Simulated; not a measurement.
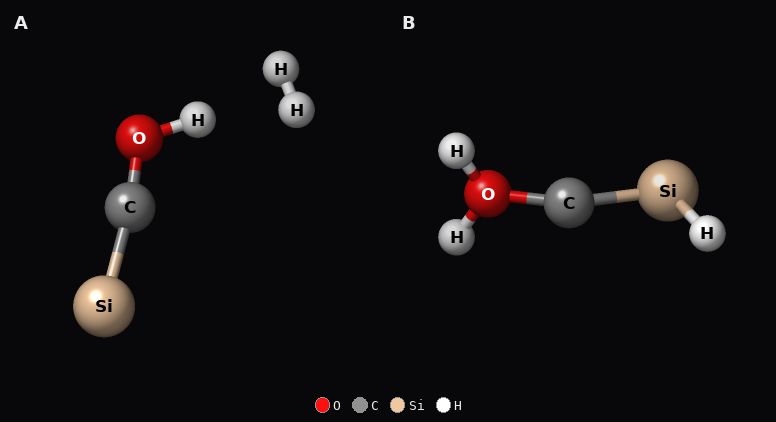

2 stationary structures of one formula. Charge +1, singlet. Geometries: PBE0-D4/def2-TZVP. Electronic energies: RHF-CCSD(T) (frozen core)/def2-TZVPP, without zero-point energy. No frequency run is at hand to confirm each as a minimum.

Which is lowest in energy, and by how much?

Answer. A is lowest (Cs); B lies 0.248 eV above it (Cs).

Give E(B) − E(A) in eV at these levels too: PBE0-D4/def2-TZVPP; B3LYP-D4/def2-TZVPP; ωB97M-V/def2-TZVPP; PBE-D4/def2-TZVPP; RHF-CCSD(T) (frozen core)/def2-TZVPP; PBE0-D4/def2-TZVP; r2SCAN-D4/def2-TZVPP.

| level | E(B) − E(A) (eV) |
| --- | --- |
| PBE0-D4/def2-TZVPP | +0.179 |
| B3LYP-D4/def2-TZVPP | +0.392 |
| ωB97M-V/def2-TZVPP | +0.468 |
| PBE-D4/def2-TZVPP | +0.167 |
| RHF-CCSD(T) (frozen core)/def2-TZVPP | +0.248 |
| PBE0-D4/def2-TZVP | +0.198 |
| r2SCAN-D4/def2-TZVPP | +0.075 |

Timing: 14 timed runs behind this (inputs of 6 atoms) took 1 to 27 s of wall time each (median 2.1 s), on 2 threads of Arm Neoverse V2. The hosts were shared with other jobs. The program was a development build.
